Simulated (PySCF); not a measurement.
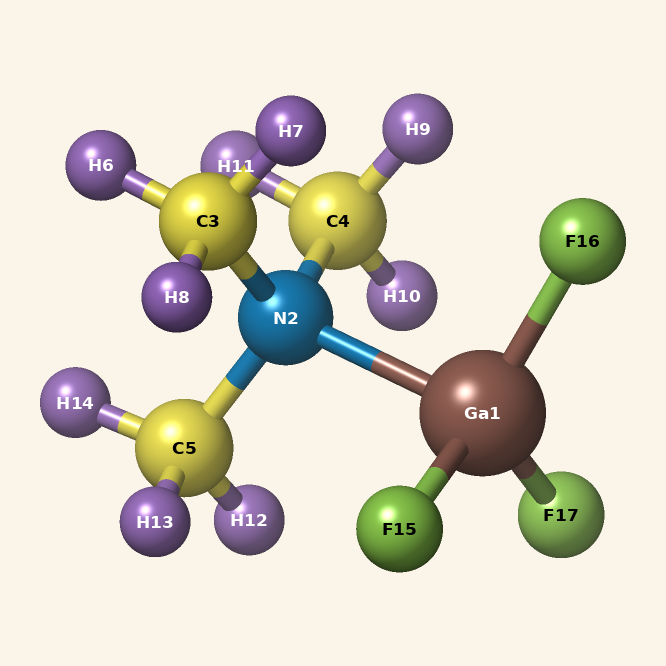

Computed geometry: PBE0-D3(BJ)/def2-SVP optimisation. No frequency run is at hand to confirm it as a minimum. Properties computed with PBE/pcJ-1 (pcSseg-1 on Ga) indirect spin-spin coupling, non-relativistic, gas phase (PySCF 2.14.0). Isotopes: 13C, 19F, 1H, 15N.

Give the spin–spin coupling constants of these pairs, with the number of bonds between them: N2/C3, N2/F17, N2/H10, N2/H13, N2/H12, N2/F16, F15/F16, F16/F17.

```csv
pair,bonds apart,J (Hz)
"N2, C3",1,−2.3
"N2, F17",2,−1.4
"N2, H10",2,−1.4
"N2, H13",2,−1.4
"N2, H12",2,−1.4
"N2, F16",2,−1.4
"F15, F16",2,−128.2
"F16, F17",2,−126.3
```

Density functionals are unreliable for couplings to fluorine, so those rows may be far off.

The PBE/pcJ-1 Ga:pcSseg-1 indirect spin-spin coupling run behind this (17 atoms in its input) took 55 s of wall time on one thread of AMD EPYC 9R45, with a peak memory of 1.3 GiB. The host was shared, so the time is rough.
